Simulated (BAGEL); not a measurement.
**A workflow on C2H3NO (Nitrosoethylene)**

We compute the energy (HF/cc-pVDZ), then energy and forces (CASPT2(4,4)/cc-pVDZ) of C2H3NO (Nitrosoethylene). 

Program for the calculation: BAGEL 1.2.2.

1 further run of the same task is left out (it didn't finish).

**1. The structure to begin with**

C2H3NO has 7 atoms, charge 0, and is taken as a singlet. As SMILES, `C=CN=O`. The shape is that of a PBE0-D4/def2-TZVP optimisation. This is one conformer, not always the lowest.

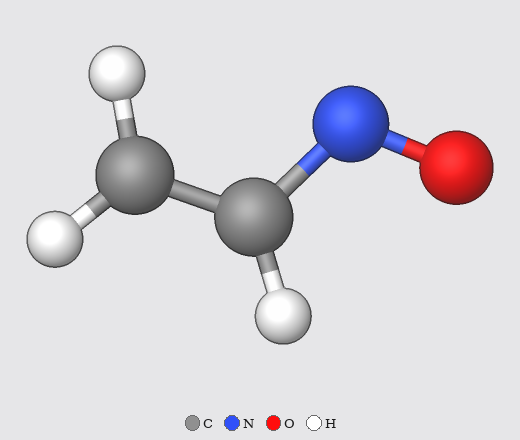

Viewed from a chosen angle; carbon grey, nitrogen blue, oxygen red, hydrogen white.

**2. A single-point energy at HF/cc-pVDZ (density fitting with cc-pvdz-jkfit) (run 1)**

calc.json

```json
{ "bagel" : [

{
  "title" : "molecule",
  "basis" : "cc-pvdz.json",
  "df_basis" : "cc-pvdz-jkfit",
  "angstrom" : "false",
  "geometry" : [
    { "atom" : "C", "xyz" : [     0.15467408,     1.88415143,    -0.73096496 ] },
    { "atom" : "C", "xyz" : [    -0.18018539,    -0.19675828,     0.63264251 ] },
    { "atom" : "N", "xyz" : [     0.25826887,    -2.53998088,    -0.59885421 ] },
    { "atom" : "O", "xyz" : [    -0.07515441,    -4.35523290,     0.73183424 ] },
    { "atom" : "H", "xyz" : [    -0.13568234,     3.75214571,     0.05038010 ] },
    { "atom" : "H", "xyz" : [     0.73697429,     1.71846025,    -2.68874012 ] },
    { "atom" : "H", "xyz" : [    -0.75891401,    -0.26278531,     2.60370245 ] }
  ]
},

{ "title" : "hf" },

{ "title" : "print", "file" : "orbitals.molden", "orbitals" : "true" }

]}
```

The basis set cc-pVDZ is read from a file made from the Basis Set Exchange's data (not shown).

Run with:

```sh
BAGEL_NUM_THREADS=1 BAGEL calc.json > calc.out
```

What it wrote:

```text
* using 1 threads per process

  ===============================================================
  ===============================================================

  *** Geometry ***

  { "atom" : "C", "xyz" : [      0.154674,      1.884151,     -0.730965 ] },
  { "atom" : "C", "xyz" : [     -0.180185,     -0.196758,      0.632643 ] },
  { "atom" : "N", "xyz" : [      0.258269,     -2.539981,     -0.598854 ] },
  { "atom" : "O", "xyz" : [     -0.075154,     -4.355233,      0.731834 ] },
  { "atom" : "H", "xyz" : [     -0.135682,      3.752146,      0.050380 ] },
  { "atom" : "H", "xyz" : [      0.736974,      1.718460,     -2.688740 ] },
  { "atom" : "H", "xyz" : [     -0.758914,     -0.262785,      2.603702 ] },

  Number of auxiliary basis functions:      349

  Since a DF basis is specified, we compute 2- and 3-index integrals:
    o Being stored without compression. Storage requirement is 0.014 GB

  Number of basis functions:       71
  Number of electrons      :       30

    * METHOD: MOLECULE                             0.11

  *** RHF ***

  === Nuclear Repulsion ===
   105.2342729682

      * DIIS with orbital gradients will be used.

  === RHF iteration (cc-pvdz.json) ===
      0       -206.56393279          0.01421799           0.03
      1       -206.65338391          0.00935065           0.03
      2       -206.69033211          0.00287366           0.03
      3       -206.69505302          0.00073202           0.03
      4       -206.69543147          0.00022249           0.03
      5       -206.69550558          0.00008569           0.03
      6       -206.69551645          0.00003876           0.03
      7       -206.69551784          0.00001655           0.03
      8       -206.69551819          0.00000993           0.03
      9       -206.69551826          0.00000403           0.03
     10       -206.69551827          0.00000092           0.03
     11       -206.69551828          0.00000034           0.03
     12       -206.69551828          0.00000014           0.03
     13       -206.69551828          0.00000006           0.03
     14       -206.69551828          0.00000003           0.03
     15       -206.69551828          0.00000002           0.03
     16       -206.69551828          0.00000001           0.03
    * SCF iteration converged.

    * Permanent dipole moment:
           (    0.056563,    -1.282129,    -0.051646) a.u.

    * METHOD: HF                                   0.59

    * METHOD: PRINT                                0.01

  ===============================================================
```

It took 0.87 s on 1 thread of Arm Neoverse V1, shared host.

**3. Energy and forces at CASPT2(4,4)/cc-pVDZ (density fitting with cc-pvdz-jkfit) (run 2)**

input.json

```json
{ "bagel": [

{
  "title": "molecule",
  "basis": "cc-pvdz.json",
  "df_basis": "cc-pvdz-jkfit",
  "geometry": [
    { "atom": "C", "xyz": [     0.15467408,     1.88415143,    -0.73096496 ] },
    { "atom": "C", "xyz": [    -0.18018539,    -0.19675828,     0.63264251 ] },
    { "atom": "N", "xyz": [     0.25826887,    -2.53998088,    -0.59885421 ] },
    { "atom": "O", "xyz": [    -0.07515441,    -4.35523290,     0.73183424 ] },
    { "atom": "H", "xyz": [    -0.13568234,     3.75214571,     0.05038010 ] },
    { "atom": "H", "xyz": [     0.73697429,     1.71846025,    -2.68874012 ] },
    { "atom": "H", "xyz": [    -0.75891401,    -0.26278531,     2.60370245 ] }
  ]
},

{ "title": "hf" },

{
  "title": "force",
  "method": [
    {
      "title": "caspt2",
      "smith": {
        "method": "caspt2",
        "ms": true,
        "xms": true,
        "sssr": true,
        "shift": 0.0,
        "ncore": 4
      },
      "nstate": 1,
      "nact": 4,
      "nclosed": 13,
      "active": [11, 14, 16, 18],
      "maxiter": 200,
      "natocc": true
    }
  ]
}

]}
```

The basis set cc-pVDZ is read from a file made from the Basis Set Exchange's data (not shown).

Run with:

```sh
BAGEL_NUM_THREADS=1 BAGEL input.json > input.out
```

What it wrote:

```text
* using 1 threads per process

  ===============================================================
  ===============================================================

  *** Geometry ***

  { "atom" : "C", "xyz" : [      0.154674,      1.884151,     -0.730965 ] },
  { "atom" : "C", "xyz" : [     -0.180185,     -0.196758,      0.632643 ] },
  { "atom" : "N", "xyz" : [      0.258269,     -2.539981,     -0.598854 ] },
  { "atom" : "O", "xyz" : [     -0.075154,     -4.355233,      0.731834 ] },
  { "atom" : "H", "xyz" : [     -0.135682,      3.752146,      0.050380 ] },
  { "atom" : "H", "xyz" : [      0.736974,      1.718460,     -2.688740 ] },
  { "atom" : "H", "xyz" : [     -0.758914,     -0.262785,      2.603702 ] },

  Number of auxiliary basis functions:      349

  Since a DF basis is specified, we compute 2- and 3-index integrals:
    o Being stored without compression. Storage requirement is 0.014 GB

  Number of basis functions:       71
  Number of electrons      :       30

    * METHOD: MOLECULE                             0.11

  *** RHF ***

  === Nuclear Repulsion ===
   105.2342729682

      * DIIS with orbital gradients will be used.

[... 6 lines left out ...]
    * SCF iteration converged.
[... 1 line left out ...]
    * Permanent dipole moment:
[... 30 lines left out ...]
    * Second-order optimization converged. *
[... 11 lines left out ...]
     * ci vector, state   0, <S^2> = -0.0000
[... 20 lines left out ...]
    * Zeroth order energy : state  0       -1.8060071376
[... 11 lines left out ...]
      -------------------

    * CASPT2 energy : state  0     -207.3003826005
        reference weight              0.8583297306

    * CASPT2 energy:  -207.300382600476
    * Permanent dipole moment: CASPT2 unrelaxed
           (    0.081603,    -0.992592,    -0.168326) a.u.

  === CASSCF Z-vector iteration ===

         0      0.0010010593     0.0085660357      0.04
         1      0.0003919695     0.0046428350      0.04
         2      0.0002151695     0.0019378673      0.04
[... 16 lines of this table left out ...]
        19      0.0000000011     0.0000000032      0.04
    * Permanent dipole moment: CASPT2 relaxed
           (    0.072162,    -1.020315,    -0.133251) a.u.

  * Nuclear energy gradient

    o Atom   0
        x         -0.0028254496
        y         -0.0192062323
        z          0.0116847293
    o Atom   1
        x          0.0037104330
        y          0.0153753046
        z         -0.0142734151
    o Atom   2
        x         -0.0084837594
        y         -0.0215186608
        z          0.0311531542
    o Atom   3
        x          0.0064178635
        y          0.0311425066
        z         -0.0251926112
    o Atom   4
        x          0.0010409777
        y         -0.0065303520
        z         -0.0028151186
    o Atom   5
        x         -0.0018418990
        y          0.0007195575
        z          0.0061716878
    o Atom   6
        x          0.0019818337
        y          0.0000178765
        z         -0.0067284264

    * METHOD: FORCE                                5.66

  ===============================================================
```

Wall time 6.6 s (1 thread of Arm Neoverse V1, shared host); peak memory 0.18 GiB.

**4. Outcome**

| quantity | value |
| --- | --- |
| run 1, HF/cc-pVDZ: total energy | -206.69552 Eh |
| run 1, HF/cc-pVDZ: dipole moment | 3.26 D |
| run 1, HF/cc-pVDZ: HOMO energy | -10.96 eV |
| run 1, HF/cc-pVDZ: LUMO energy | 1.82 eV |
| run 1, HF/cc-pVDZ: HOMO–LUMO gap | 12.78 eV |
| run 2, CASPT2(4,4)/cc-pVDZ: total energy | -207.30038 Eh |
| run 2, CASPT2(4,4)/cc-pVDZ: dipole moment (of the density that the program reports) | 2.62 D |
| run 2, CASPT2(4,4)/cc-pVDZ: largest force on an atom | 2.086 eV/Å |

The largest force (run 2, CASPT2(4,4)/cc-pVDZ) is 2.09 eV/Å: the shape isn't a stationary point for this species at this level.
